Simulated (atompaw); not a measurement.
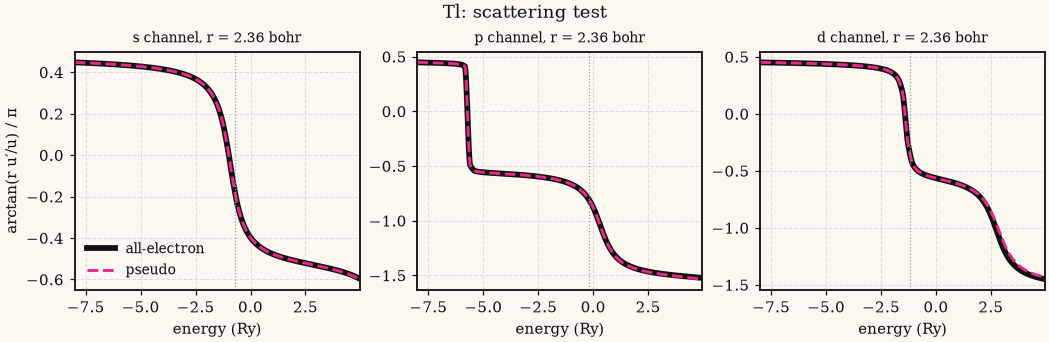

Unwrapped phase arctan(r u′/u) in units of π against energy, all-electron (solid) and pseudo (dashed); the pseudo phase is matched to the all-electron one at the reference energy. Here u = r R(r). A near-vertical step is a level narrower than the spacing of the points behind the curves. The dotted line marks the reference energy of the channel.

Tl (Z = 81), PAW, made with atompaw 4.2.0.5 (PBE, scalar-relativistic). Core [Kr] 4d10 4f14 5s2, reference 5p6 5d10 6s1.75 6p1.25. Waves: 6s (bound): rc 2.35 bohr; 6s channel at 0.1 Ry: rc 2.35 bohr; 5p (bound): rc 1.25 bohr; 6p (bound): rc 2.35 bohr; 5d (bound): rc 2.35 bohr; 5d channel at -0.65 Ry: rc 1.65 bohr. Local part: bessel scheme, radius 1.55 bohr. Core correction: smooth core density matched at 1.02 bohr. Augmentation charge: sinc compensation charge, radius 2.00 bohr; PAW radius 2.35 bohr; waves and projectors: custom polynom vanderbiltortho.

> Over which energies does the pseudo-atom scatter like the all-electron atom (phases within 0.05 rad)?

s: over the whole range drawn; p: over the whole range drawn; d: up to about 2.2 Ry.

> Does the potential have spurious states?

The plot shows none: the two phases stay within 0.18 rad of each other in all channels drawn. The separate test gives: ghost state below the valence levels: s at -189.4 eV. The bound ghosts lie below the range of the plot.

> Counted from its reference energy, which channel leaves the all-electron phase first?

The d channel: its phase error passes 0.05 rad 3.4 Ry above its reference energy, while s stays within 0.05 rad to the top of the range.

Run time: the atompaw run behind this took 14 s of wall time on one thread (processor not recorded).
